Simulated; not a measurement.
**C$_{2}$H$_{6}$ClSi (charge +1): density, localisation and related maps**

```yaml
atoms:
  - { symbol: C, position_ang: [-1.1363, 1.8794, 0.4806] }
  - { symbol: C, position_ang: [-1.4364, 0.4223, 0.8840] }
  - { symbol: Cl, position_ang: [-0.5296, -1.9408, 3.0633] }
  - { symbol: Si, position_ang: [-0.8637, -0.0430, 2.5637] }
  - { symbol: H, position_ang: [-1.5509, 2.6035, 1.1980] }
  - { symbol: H, position_ang: [-1.6006, 2.0788, -0.4958] }
  - { symbol: H, position_ang: [-0.0566, 2.0614, 0.3810] }
  - { symbol: H, position_ang: [-2.5316, 0.2282, 0.9156] }
  - { symbol: H, position_ang: [-1.0370, -0.3237, 0.1733] }
  - { symbol: H, position_ang: [-0.6430, 0.9192, 3.6633] }
```

Geometry: B3LYP-D3(BJ)/def2-SVP.

All numbers below come from isolated molecule in a Gaussian basis; Kohn-Sham density functional theory, functional PBE0.

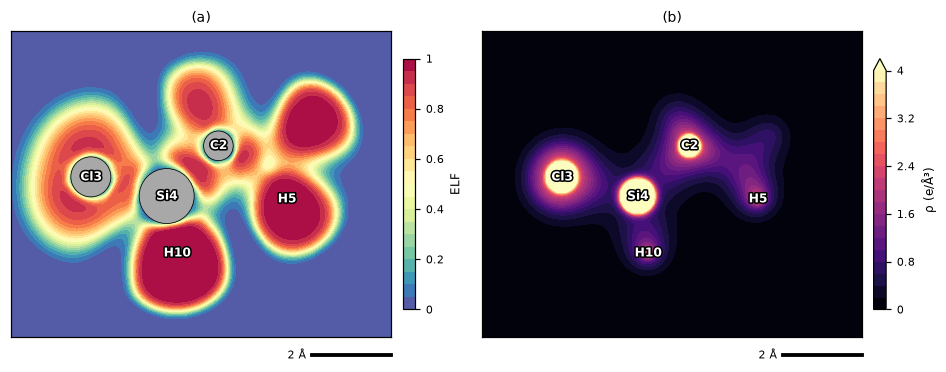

Figure 1. (a) electron localisation function; (b) electron density on the plane of atoms C2, Si4 and Cl3. Grey discs cover the atomic cores in the ELF map.

### What do the fields say about this system?

- The section cuts through C, Cl, Si and H sites.
- C–Si (1.83 Å): ρ at the midpoint is about 1 e/Å³; the ELF peaks at about 0.95 between the atoms: a shared electron pair.
- Si–Cl (1.99 Å): ρ is about 1 e/Å³ halfway; the ELF peaks at about 0.85 between the atoms: a shared but strongly polarised pair.
- Si–H (1.48 Å): the density is about 0.89 e/Å³ at the midpoint; the ELF climbs to about 1 towards the hydrogen, as it does in any bond to H.
- The ELF also peaks beside Cl3, away from the bonds: lone-pair regions.

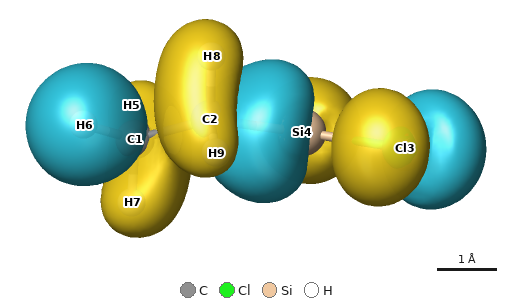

Figure 2. One frontier orbital at ±0.08 Å⁻³ᐟ² (yellow and cyan are the two phases), seen from one side.

### Which orbital is it: HOMO or LUMO?

The HOMO, at −14.41 eV. By Hirshfeld shares it lies mainly on Cl3 (about 20 %), C2 (about 20 %), C1 (about 20 %), Si4 (about 15 %) and H6 (about 10 %).

Run time: the run behind this (10 atoms in its input) took 8.1 s (wall time) on 2 threads of Arm Neoverse V1. Command: `dft run input.yaml --threads 2 --pin off --max-ram 4350MiB --events-out events.jsonl --progress --plain --runs-dir runs`. The host was shared, so the time is rough. The program was a development build.
